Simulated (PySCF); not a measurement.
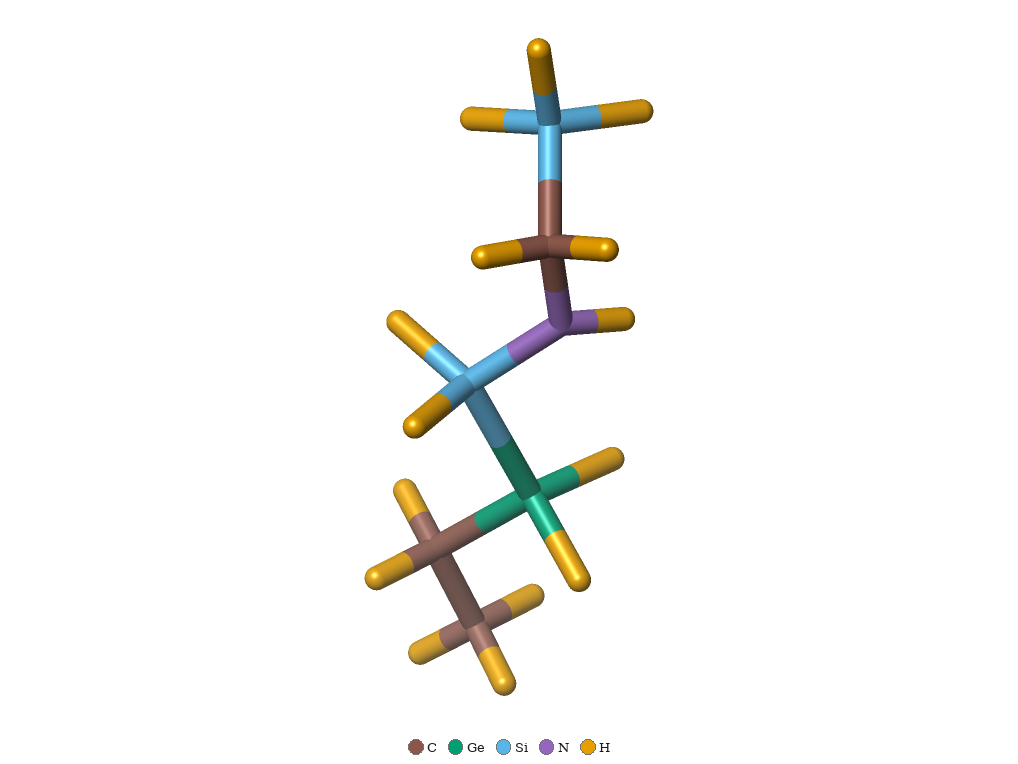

Computed geometry: GFN2-xTB optimisation. No frequency run is at hand to confirm it as a minimum. Level of theory: PBE0/pcSseg-1, gas phase (PySCF 2.14.0).

What does the calculation give?

The species is C₃H₁₅GeNSi₂ (`C[CH2][GeH2][SiH2]NC[SiH3]`).
- dipole moment: 0.52 D
- HOMO energy (Kohn–Sham orbital): −6.54 eV
- LUMO energy (Kohn–Sham orbital): −0.07 eV
- HOMO–LUMO gap: 6.47 eV

The geometry is semi-empirical. Around Ge, Si such bond lengths and angles can be off by a tenth of an ångström or more and by several degrees, and values that hang on the shape move with them.

The PBE0/pcSseg-1 NMR shielding run behind this (22 atoms in its input) took 99 s of wall time on one thread of Arm Neoverse N1, with a peak memory of 0.99 GiB. The host was shared with other jobs, which can slow a run.
